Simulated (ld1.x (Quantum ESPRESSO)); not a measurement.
# A TM potential for Tb, from input to tests

Aim: build the potential from the settings below, then test how well it stands in for the atom: other configurations, scattering, ghost states and the plane-wave cutoff that it needs.

Method: ld1.x (Quantum ESPRESSO) 7.5, PBEsol, scalar-relativistic.

### Step 1. The atom and the settings

The settings as typed:

```
element                 : terbium (Tb, Z = 65)
type                    : norm-conserving Troullier–Martins (Kleinman–Bylander form)
frozen core             : [Xe]
valence charge          : 11
reference configuration : 4f9 5d0 6s2 6p0
partial waves           : 6s (bound): rc 3.40 bohr; 5d (bound, empty): rc 2.10 bohr; 4f (bound): rc 1.40 bohr; 6p (bound, empty): rc 3.90 bohr
local potential         : the p channel
core correction         : Bessel-smoothed model core inside 1.45 bohr
```

The nodes and maxima of the atom's own shells, from an earlier all-electron run, set the scale for the radii.

All-electron outer shells of the reference configuration (PBEsol, scalar-relativistic, ld1.x):

```csv
shell,level (eV),outermost node (bohr),outermost maximum (bohr)
5s,-47.52,0.64,1.18
5p,-24.85,0.69,1.35
6s,-3.72,1.60,3.49
4f,-3.07,–,0.56
5d,-1.32,0.78,2.12
6p,-1.15,1.96,4.83
```

### Step 2. The generation run

Tb.in

```
 &input
   title='Tb', zed=65., rel=1, dft='PBESOL', iswitch=3,
   config='[Xe] 4f9 5d0 6s2 6p0',
   nld=4, rlderiv=4.25, eminld=-2.0, emaxld=5.0, deld=0.02
 /
 &inputp
   pseudotype=2, tm=.true., lloc=1,
   nlcc=.true., new_core_ps=.true., rcore=1.45,
   file_pseudopw='Tb.UPF', file_wfcaegen='ae.wfc', file_wfcncgen='nc.wfc', file_beta='beta', file_chi='chi'
 /
4
6S  1  0   2.00   0.00  3.40  3.40  0.0
5D  3  2   0.00   0.00  2.10  2.10  0.0
4F  4  3   9.00   0.00  1.40  1.40  0.0
6P  2  1   0.00   0.00  3.90  3.90  0.0
 &test
   configts(1)='4f9 5d0 6s2 6p0'
 /
```

Run with:

```
$ ld1.x < Tb.in > Tb.out
```

Output in Tb.out (without the banner and most projector matrices):

```text
     Program LD1 v.7.5
     --------------------------- All-electron run ----------------------------

     Tb
     scalar relativistic calculation

     atomic number is 65.00
     dft =PBESOL   lsd =0 sic =0 latt =0  beta=0.20 tr2=1.0E-14
     Exchange-correlation= PBESOL
                           (   1   4  10   8   0   0   0)
     mesh =1263 r(mesh) =  99.54529 a.u. xmin = -7.00 dx = 0.01250
     1 Ry =  13.60569312 eV, c = 137.03599908

     n l     nl                  e(Ry)          e(Ha)          e(eV)
     1 0     1S 1( 2.00)     -3810.2350     -1905.1175    -51840.8878
     2 0     2S 1( 2.00)      -631.6364      -315.8182     -8593.8515
     2 1     2P 1( 6.00)      -561.3078      -280.6539     -7636.9822
     3 0     3S 1( 2.00)      -140.0765       -70.0382     -1905.8378
     3 1     3P 1( 6.00)      -118.3920       -59.1960     -1610.8054
     4 0     4S 1( 2.00)       -27.7230       -13.8615      -377.1910
     4 1     4P 1( 6.00)       -20.5838       -10.2919      -280.0573
     3 2     3D 1(10.00)       -90.1344       -45.0672     -1226.3415
     5 0     5S 1( 2.00)        -3.4927        -1.7464       -47.5212
     5 1     5P 1( 6.00)        -1.8267        -0.9134       -24.8539
     4 2     4D 1(10.00)       -10.7896        -5.3948      -146.8005
     4 3     4F 1( 9.00)        -0.2258        -0.1129        -3.0716
     5 2     5D 1( 0.00)        -0.0969        -0.0484        -1.3183
     6 0     6S 1( 2.00)        -0.2736        -0.1368        -3.7225
     6 1     6P 1( 0.00)        -0.0848        -0.0424        -1.1538

     final scf error:  7.7E-15 reached in  30 iterations

     Etot =  -23410.029872 Ry,  -11705.014936 Ha, -318509.682433 eV

     Ekin =   25196.564765 Ry,   12598.282382 Ha,  342816.727942 eV
     Encl =  -57221.323930 Ry,  -28610.661965 Ha, -778535.773482 eV
     Eh   =    9118.586760 Ry,    4559.293380 Ha,  124064.693169 eV
     Exc  =    -503.857466 Ry,    -251.928733 Ha,   -6855.330061 eV

     normalization and overlap integrals

     s(1S/1S) =  1.000000  <r> =   0.0215  <r2> =    0.0006  r(max) =   0.0136
     s(2S/2S) =  1.000000  <r> =   0.0915  <r2> =    0.0099  r(max) =   0.0772
     s(2P/2P) =  1.000000  <r> =   0.0809  <r2> =    0.0080  r(max) =   0.0632
     s(3S/3S) =  1.000000  <r> =   0.2395  <r2> =    0.0655  r(max) =   0.2205
     s(3P/3P) =  1.000000  <r> =   0.2382  <r2> =    0.0657  r(max) =   0.2150
     s(4S/4S) =  1.000000  <r> =   0.5416  <r2> =    0.3311  r(max) =   0.5031
     s(4P/4P) =  1.000000  <r> =   0.5738  <r2> =    0.3746  r(max) =   0.5289
     s(3D/3D) =  1.000000  <r> =   0.2166  <r2> =    0.0551  r(max) =   0.1761
     s(5S/5S) =  1.000000  <r> =   1.3263  <r2> =    1.9821  r(max) =   1.1772
     s(5P/5P) =  1.000000  <r> =   1.5733  <r2> =    2.8235  r(max) =   1.3507
     s(4D/4D) =  1.000000  <r> =   0.6239  <r2> =    0.4521  r(max) =   0.5491
     s(4F/4F) =  1.000000  <r> =   0.9100  <r2> =    1.1640  r(max) =   0.5561
     s(5D/5D) =  1.000000  <r> =   3.4268  <r2> =   15.0841  r(max) =   2.1183
     s(6S/6S) =  1.000000  <r> =   4.1444  <r2> =   19.5540  r(max) =   3.4925
     s(6P/6P) =  1.000000  <r> =   5.9048  <r2> =   40.3329  r(max) =   4.8337

     ------------------------ End of All-electron run ------------------------

     --------------------- Generating NC pseudopotential ---------------------

      Generating local pot.: lloc=1, matching radius rcloc =   3.9000

      Computing core charge for nlcc:

       r > 1.46 : true rho core
      Core charge pseudized with two Bessel functions
      Integrated core pseudo-charge :  12.35

      Wfc   6S  rcut= 3.406  Using Troullier-Martins method

      Wfc   5D  rcut= 2.118  Using Troullier-Martins method

      Wfc   4F  rcut= 1.385  Using Troullier-Martins method

     ------------------- End of pseudopotential generation -------------------

     [... the all-electron block is printed once more ...]


     Computing logarithmic derivative in   4.23923
     Computing logarithmic derivative in   4.23923
     Computing the partial wave expansion
     R is outside the sphere for l=    0 j= 0.00
       no projector for channel:   1
     R is outside the sphere for l=    2 j= 0.00
     R is outside the sphere for l=    3 j= 0.00

     ---------------------- Testing the pseudopotential ----------------------

     Tb
     scalar relativistic calculation

     atomic number is 65.00   valence charge is 11.00
     dft =PBESOL   lsd =0 sic =0 latt =0  beta=0.20 tr2=1.0E-14
     mesh =1263 r(mesh) =  99.54529 xmin = -7.00 dx = 0.01250

     n l     nl             e AE (Ry)        e PS (Ry)    De AE-PS (Ry)
     4 3     4F   1( 9.00)       -0.22576       -0.22574       -0.00001
     3 2     5D   1( 0.00)       -0.09690       -0.09689       -0.00000
     1 0     6S   1( 2.00)       -0.27360       -0.27360       -0.00000
     2 1     6P   1( 0.00)       -0.08480       -0.08480        0.00000

     eps = 6.8E-15  iter =  7

     Etot =  -23410.029872 Ry,  -11705.014936 Ha, -318509.682433 eV
     Etotps =  -105.919390 Ry,     -52.959695 Ha,   -1441.106714 eV

     Ekin =     246.059698 Ry,     123.029849 Ha,    3347.812742 eV
     Encl =    -158.915414 Ry,     -79.457707 Ha,   -2162.154357 eV
     Ehrt =      90.195999 Ry,      45.097999 Ha,    1227.179082 eV
     Ecxc =     -36.930202 Ry,     -18.465101 Ha,    -502.460998 eV
     (Ecc =     -15.628517 Ry,      -7.814259 Ha,    -212.636809 eV)
     Epseu=    -246.329471 Ry,    -123.164735 Ha,   -3351.483183 eV

     ---------------------- End of pseudopotential test ----------------------
```

Wall time 3.3 s (1 thread of Neoverse-V1, shared host). This counts the later configuration tests of the new file too.

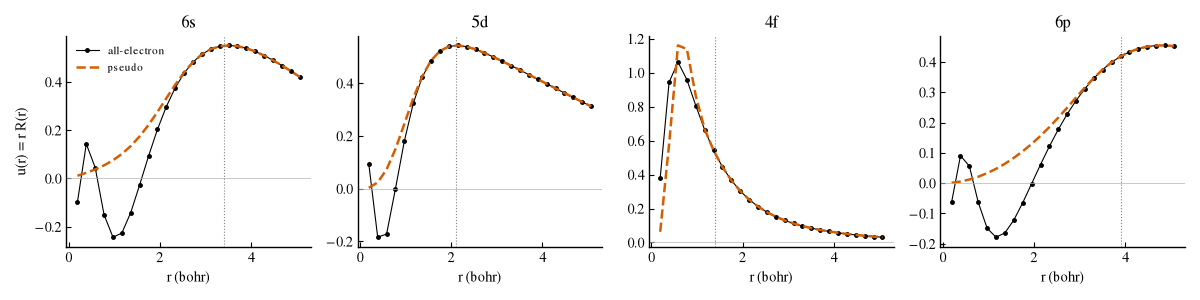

Bound waves of the atom and their pseudo partners (6s, 5d, 4f, 6p), with the matching radii dotted. The curves join 26 sampled radii, too few to resolve the innermost nodes.

### Step 3. Configuration tests

Tb.test.in

```
 &input
   title='Tb', zed=65., rel=1, dft='PBESOL', iswitch=2,
   config='[Xe] 4f9 5d0 6s2 6p0'
 /
 &test
   file_pseudo='Tb.UPF', nconf=8,
   configts(1)='4f9 5d0 6s2 6p0',
   configts(2)='4f9 5d0 6s1 6p0',
   configts(3)='4f9 5d0 6s0 6p0',
   configts(4)='4f8 5d0 6s0 6p0',
   configts(5)='4f10 5d0 6s0 6p0',
   configts(6)='4f9 5d1 6s0 6p0',
   configts(7)='4f8 5d0 6s2 6p0',
   configts(8)='4f9 5d0 6s0 6p1'
 /
```

Run with:

```
$ ld1.x < Tb.test.in > Tb.test.out
```

Tb.test.out, the pseudopotential blocks, each with the warnings that came before it:

```text
     ---------------------- Testing the pseudopotential ----------------------

     Tb
     scalar relativistic calculation

     atomic number is 65.00   valence charge is 11.00
     dft =PBESOL   lsd =0 sic =0 latt =0  beta=0.20 tr2=1.0E-14
     mesh =1263 r(mesh) =  99.54529 xmin = -7.00 dx = 0.01250

     n l     nl             e AE (Ry)        e PS (Ry)    De AE-PS (Ry)
     4 3     4F   1( 9.00)       -0.22576       -0.22574       -0.00001
     3 2     5D   1( 0.00)       -0.09690       -0.09689       -0.00000
     1 0     6S   1( 2.00)       -0.27360       -0.27360       -0.00000
     2 1     6P   1( 0.00)       -0.08480       -0.08480        0.00000

     eps = 1.3E-15  iter =  7

     Etot =  -23410.029872 Ry,  -11705.014936 Ha, -318509.682433 eV
     Etotps =  -105.919390 Ry,     -52.959695 Ha,   -1441.106712 eV

     Ekin =     246.059699 Ry,     123.029849 Ha,    3347.812752 eV
     Encl =    -158.915414 Ry,     -79.457707 Ha,   -2162.154355 eV
     Ehrt =      90.195999 Ry,      45.097999 Ha,    1227.179081 eV
     Ecxc =     -36.930202 Ry,     -18.465101 Ha,    -502.460998 eV
     (Ecc =     -15.628517 Ry,      -7.814259 Ha,    -212.636809 eV)
     Epseu=    -246.329471 Ry,    -123.164736 Ha,   -3351.483191 eV

     ---------------------- End of pseudopotential test ----------------------

     Warning: n=4, l=3 expected 0 nodes, found 1
     ---------------------- Testing the pseudopotential ----------------------

     Tb
     [...]
     n l     nl             e AE (Ry)        e PS (Ry)    De AE-PS (Ry)
     4 3     4F   1( 9.00)       -0.69342       -0.68942       -0.00400
     3 2     5D   1( 0.00)       -0.51242       -0.51200       -0.00042
     1 0     6S   1( 1.00)       -0.64166       -0.64253        0.00087
     2 1     6P   1( 0.00)       -0.39401       -0.39407        0.00006

     eps = 3.9E-15  iter = 10

     Etot =  -23409.575763 Ry,  -11704.787881 Ha, -318503.503969 eV
     Etotps =  -105.464949 Ry,     -52.732474 Ha,   -1434.923725 eV
     dEtot_ae =       0.454109 Ry
     dEtot_ps =       0.454441 Ry,   Delta E=      -0.000332 Ry

     [...]
     ---------------------- End of pseudopotential test ----------------------

     ---------------------- Testing the pseudopotential ----------------------

     Tb
     [...]
     n l     nl             e AE (Ry)        e PS (Ry)    De AE-PS (Ry)
     4 3     4F   1( 9.00)       -1.23856       -1.24755        0.00899  !
     3 2     5D   1( 0.00)       -0.99389       -1.00160        0.00771  !
     1 0     6S   1( 0.00)       -1.04021       -1.05357        0.01335  !
     2 1     6P   1( 0.00)       -0.72765       -0.73769        0.01004  !

     eps = 8.1E-15  iter = 10

     Etot =  -23408.736860 Ry,  -11704.368430 Ha, -318492.090118 eV
     Etotps =  -104.620688 Ry,     -52.310344 Ha,   -1423.436973 eV
     dEtot_ae =       1.293011 Ry
     dEtot_ps =       1.298702 Ry,   Delta E=      -0.005691 Ry

     [...]
     ---------------------- End of pseudopotential test ----------------------

     Warning: n=1, l=0 expected 0 nodes, found 1
     Warning: n=3, l=2 expected 0 nodes, found 1
     ---------------------- Testing the pseudopotential ----------------------

     Tb
     [...]
     n l     nl             e AE (Ry)        e PS (Ry)    De AE-PS (Ry)
     4 3     4F   1( 8.00)       -2.51896       -2.86490        0.34594  !
     3 2     5D   1( 0.00)       -1.81811       -1.89313        0.07502  !
     1 0     6S   1( 0.00)       -1.66302       -1.79375        0.13073  !
     2 1     6P   1( 0.00)       -1.25860       -1.30816        0.04956  !

     eps = 4.0E-16  iter =  9

     Etot =  -23406.874176 Ry,  -11703.437088 Ha, -318466.747008 eV
     Etotps =  -102.586793 Ry,     -51.293397 Ha,   -1395.764429 eV
     dEtot_ae =       3.155696 Ry
     dEtot_ps =       3.332596 Ry,   Delta E=      -0.176901 Ry

     [...]
     ---------------------- End of pseudopotential test ----------------------

     BEWARE! Errors in PS-KS equations
     Warning: n=2, l=1 expected 0 nodes, found 2
     ---------------------- Testing the pseudopotential ----------------------

     Tb
     [...]
     n l     nl             e AE (Ry)        e PS (Ry)    De AE-PS (Ry)
     4 3     4F   1(10.00)       -0.26119       -0.02379       -0.23740  !
     3 2     5D   1( 0.00)       -0.34935       -0.34935        0.00000
     1 0     6S   1( 0.00)       -0.52947       -0.52947        0.00000
     2 1     6P   1( 0.00)       -0.31611       -0.31611        0.00000

     eps = 6.2E-27  iter =  7

     Etot =  -23409.452635 Ry,  -11704.726317 Ha, -318501.828725 eV
     Etotps =   -15.866397 Ry,      -7.933198 Ha,    -215.873327 eV
     dEtot_ae =       0.577237 Ry
     dEtot_ps =      90.052993 Ry,   Delta E=     -89.475756 Ry

     [...]
     ---------------------- End of pseudopotential test ----------------------

     ---------------------- Testing the pseudopotential ----------------------

     Tb
     [...]
     n l     nl             e AE (Ry)        e PS (Ry)    De AE-PS (Ry)
     4 3     4F   1( 9.00)       -0.56751       -0.53684       -0.03067  !
     3 2     5D   1( 1.00)       -0.42773       -0.42533       -0.00241
     1 0     6S   1( 0.00)       -0.57897       -0.58191        0.00295
     2 1     6P   1( 0.00)       -0.34826       -0.35186        0.00360

     eps = 5.4E-15  iter =  9

     Etot =  -23409.435115 Ry,  -11704.717557 Ha, -318501.590351 eV
     Etotps =  -105.320794 Ry,     -52.660397 Ha,   -1432.962400 eV
     dEtot_ae =       0.594757 Ry
     dEtot_ps =       0.598596 Ry,   Delta E=      -0.003839 Ry

     [...]
     ---------------------- End of pseudopotential test ----------------------

     ---------------------- Testing the pseudopotential ----------------------

     Tb
     [...]
     n l     nl             e AE (Ry)        e PS (Ry)    De AE-PS (Ry)
     4 3     4F   1( 8.00)       -1.30324       -1.51768        0.21444  !
     3 2     5D   1( 0.00)       -0.72415       -0.73108        0.00693  !
     1 0     6S   1( 2.00)       -0.76145       -0.75481       -0.00664  !
     2 1     6P   1( 0.00)       -0.47066       -0.45134       -0.01932  !

     eps = 1.3E-15  iter = 14

     Etot =  -23409.287514 Ry,  -11704.643757 Ha, -318499.582138 eV
     Etotps =  -105.061077 Ry,     -52.530539 Ha,   -1429.428775 eV
     dEtot_ae =       0.742358 Ry
     dEtot_ps =       0.858313 Ry,   Delta E=      -0.115955 Ry

     [...]
     ---------------------- End of pseudopotential test ----------------------

     ---------------------- Testing the pseudopotential ----------------------

     Tb
     [...]
     n l     nl             e AE (Ry)        e PS (Ry)    De AE-PS (Ry)
     4 3     4F   1( 9.00)       -0.79037       -0.79798        0.00761  !
     3 2     5D   1( 0.00)       -0.58444       -0.58902        0.00459
     1 0     6S   1( 0.00)       -0.69377       -0.69789        0.00412
     2 1     6P   1( 1.00)       -0.44694       -0.44726        0.00032

     eps = 5.2E-15  iter = 16

     Etot =  -23409.328699 Ry,  -11704.664349 Ha, -318500.142494 eV
     Etotps =  -105.215559 Ry,     -52.607780 Ha,   -1431.530612 eV
     dEtot_ae =       0.701173 Ry
     dEtot_ps =       0.703830 Ry,   Delta E=      -0.002658 Ry

     [...]
     ---------------------- End of pseudopotential test ----------------------
```

1 test gave no usable energy difference (4f10 5d0 6s0 6p0).

The tests as a table, with energies relative to 4f9 5d0 6s2 6p0. A star marks tests that logged a warning. The frozen-core shift comes from a second all-electron run, not shown, with the core orbitals held at their reference shape; it is that run's ΔE less the relaxed one.

| valence configuration | charge | ΔE all-electron (eV) | error AE − PS (meV) | frozen-core shift (meV) |
| --- | --- | --- | --- | --- |
| 4f9 5d0 6s1 6p0 * | +1 | 6.178 | -4.5 | +9.4 |
| 4f9 5d0 6s0 6p0 | +2 | 17.592 | -77 | +67 |
| 4f8 5d0 6s0 6p0 * | +3 | 42.935 | -2407 | +1668 |
| 4f9 5d1 6s0 6p0 | +1 | 8.092 | -52 | +15 |
| 4f8 5d0 6s2 6p0 | +1 | 10.100 | -1578 | +897 |
| 4f9 5d0 6s0 6p1 | +1 | 9.540 | -36 | +31 |

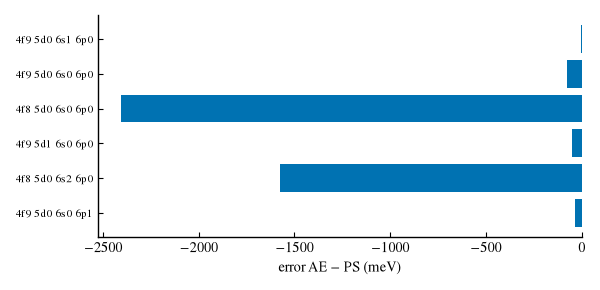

Error of the potential in each test configuration.

### Step 4. Scattering by logarithmic derivatives

Taken from the files of the generation run. The phase is arctan(r·u′/u) with u = r·R, unwrapped, with energies in Ry. A pole is an energy at which the radial function vanishes at the test radius. The pseudo phase is shifted by a multiple of π to meet the all-electron one at the reference energy. Levels narrower than the energy grid can be missing from the poles. The last column is the largest difference on the grid between −1 and +1 Ry.

```tsv
channel	radius (bohr)	reference (Ry)	poles AE	poles PS	window around the reference with phases within 0.05 rad (Ry)	largest difference near zero (rad)
s	4.24	-0.27	0.34, 3.56	0.28, 1.36, 4.69	below 0.5	1.162
p	4.24	-0.08	-1.83, 1.00, 4.46	0.87, 3.08	-1.8 to 1.1	0.034
d	4.24	-0.10	0.11, 2.30	0.12, 3.13	below 0.4	0.457
f	4.24	-0.23	-0.23, 1.70, 4.37	-0.23, 2.54	below 0.2	1.102
```

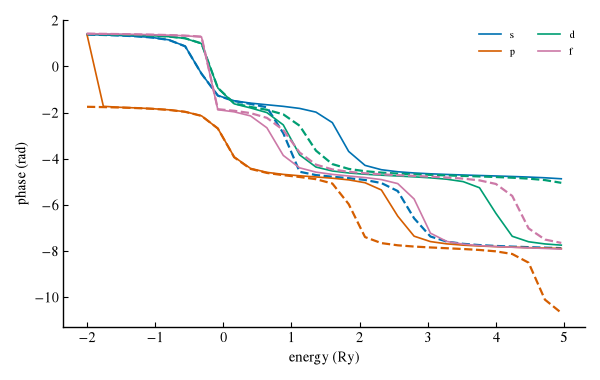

Phases by channel: all-electron solid, pseudo dashed.

### Step 5. Cutoff and ghost test in a Bessel basis

This step uses the generator's waves and projectors in a separate script. Basis: spherical Bessel functions vanishing at 20 bohr, q² up to the cutoff; potential fixed at the reference.

All-electron valence levels (Ry): 6s -0.2736, 5d -0.0969, 4f -0.2258, 6p -0.0848. The lowest levels of each channel (Ry) by cutoff; the last column sums, over occupied levels, occupation times the distance from the level at 400 Ry. A positive value at high cutoff is not a bound level.

| cutoff (Ry) | s #1 | d #1 | f #1 | p #1 | Σ f·Δε (mRy) |
| --- | --- | --- | --- | --- | --- |
| 8 | -0.2731 | -0.0475 | 0.0960 | -0.0847 | 2896.1 |
| 25 | -0.2736 | -0.0969 | 0.0960 | -0.0847 | 2895.2 |
| 50 | -0.2736 | -0.0969 | 0.0960 | -0.0847 | 2895.2 |
| 100 | -0.2736 | -0.0969 | 0.0959 | -0.0847 | 2894.9 |
| 180 | -0.2736 | -0.0969 | -0.2175 | -0.0847 | 73.7 |
| 230 | -0.2736 | -0.0969 | -0.2253 | -0.0847 | 4.0 |
| 400 | -0.2736 | -0.0969 | -0.2257 | -0.0847 | 0.0 |

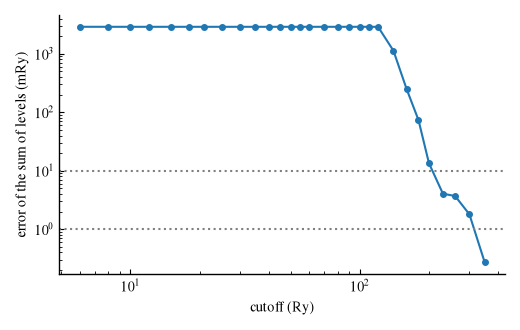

Occupation-weighted error of the valence levels against the cutoff; the dotted lines mark 10 and 1 mRy.

The sum stays within 10 mRy from 230 Ry and within 1 mRy only somewhere over 300 Ry. The sum leaves out empty levels, which can need more. Ghost test: no level below the all-electron spectrum of its channel (s, d, f, p tested).

### Step 6. Results

```
                                                quantity                                                                             value
               cutoffs for 10 and 1 mRy, occupied levels                                                            230 Ry and over 300 Ry
                                            bound ghosts                                                                        none found
                            largest test error (AE − PS)  -2407 meV, for 4f8 5d0 6s0 6p0 (one of 3 tests with a warning) (1 test unsolved)
largest phase difference near zero energy, channels read                                                                         1.162 rad
```

The worst unpolarised test, 4f8 5d0 6s0 6p0, is off by 2407 meV on 42.9 eV; by total energies transferability rates as poor. Freezing the core accounts for most of it. Of the tests 1 gave no usable energy difference, which is a warning in itself. By its cutoff, 230 Ry for the looser tolerance, it is very hard. The tighter tolerance needs over 300 Ry, and converged work needs a cutoff nearer that. The slowest occupied level is 4f: taken alone it needs 230 Ry to come within 1 mRy, against 8 Ry for 6s. The Bessel-basis test finds no level below the valence levels. Near zero energy the largest phase difference among the channels read is 1.16 rad, in the s channel. The pseudo curves have a pole with no partner nearby in the atom's: s at 1.36 Ry. At positive energy that is a spurious or a displaced resonance. These are tests on the free atom; a crystal test is still owed.
